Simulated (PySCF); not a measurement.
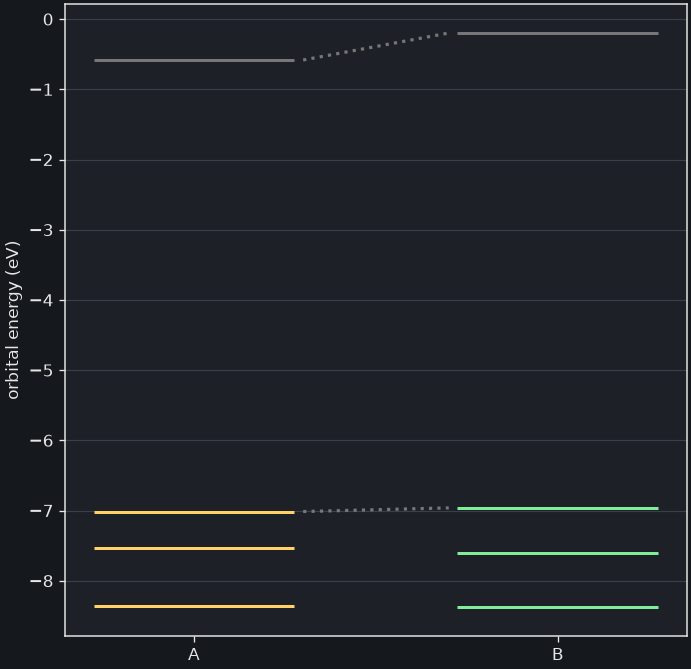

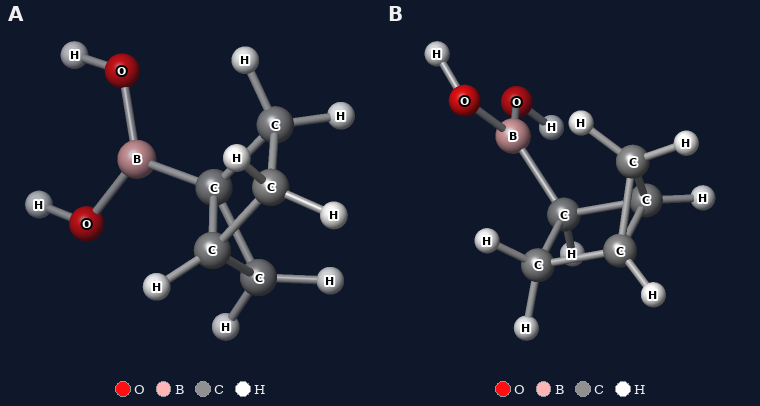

Related molecules: A is C₅H₉BO₂, SMILES OB(O)[C@@]12CC[C@@H]1C2; B is C₅H₉BO₂, SMILES OB(O)[C@@H]1C[C@@H]2C[C@@H]21. Frontier orbital energies, B3LYP/def2-SVPD, PySCF 2.14.0, at a GFN2-xTB geometry (no frequency check); drawn are at most three filled levels and, in grey, the LUMO with any level within 0.03 eV of it; dotted lines join the HOMOs and the LUMOs.

Q: What does the change do to the frontier levels?

A: From A to B the HOMO rises by 0.05 eV and the LUMO rises by 0.38 eV, so the separation goes from 6.43 to 6.76 eV.

Caveats, for all or some of the runs: one conformer of a flexible molecule; the tight-binding geometry is rougher than a DFT one and adds to the error.

Time and hardware: of two timed runs behind this (TDDFT B3LYP/def2-SVPD; inputs of 17 atoms), the shorter took 81 s of wall time and the longer 89 s, on one thread of Arm Neoverse N1. The hosts were shared, so the times are rough.
